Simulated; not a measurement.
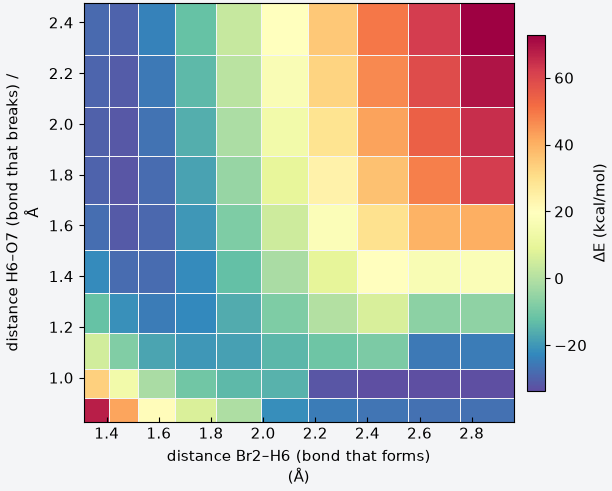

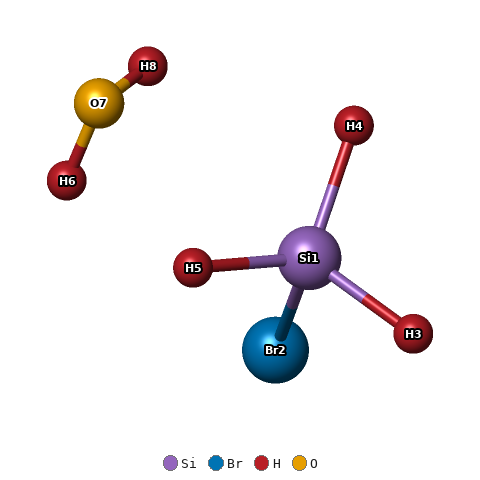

Energy landscape of the reacting system BrH₅OSi (fragments BrH₃Si + H₂O where the first distance is long, H₄OSi + BrH where the second is long). First axis: distance Br2–H6 (bond that forms). Second axis: distance H6–O7 (bond that breaks). Relaxed at each point: all other coordinates. Grid: 10 × 10 points. Points are written as (first, second). Energies are in kcal/mol, from a guessed transition structure relaxed with its forming and breaking bonds held. Energies and slopes of some neighbouring points disagree (a jump in structure or state, or too coarse a mesh). The reference is spin-restricted, so regions where a bond is pulled apart into radicals lie too high. Method: RKS PBE0-D4/def2-SVP.

Drawn: one coloured cell a grid point. The second picture is the structure at the lowest point.

### Where are the lowest and the highest points?

The lowest grid point is at (2.859 Å, 0.969 Å), −34 kcal/mol from a guessed transition structure relaxed with its forming and breaking bonds held. It lies on the edge of the grid, but the force there points inwards, so the minimum lies inside the range. Some other grid points that lie below all their computed neighbours, which need not make them true minima: (1.455 Å, 1.777 Å) (1.4 kcal/mol higher). The highest grid point, (2.859 Å, 2.373 Å), lies 107 kcal/mol above the lowest.

Time for the 100 points that were run: 37 min on 1 thread of Arm Neoverse V1, with other jobs on the host.
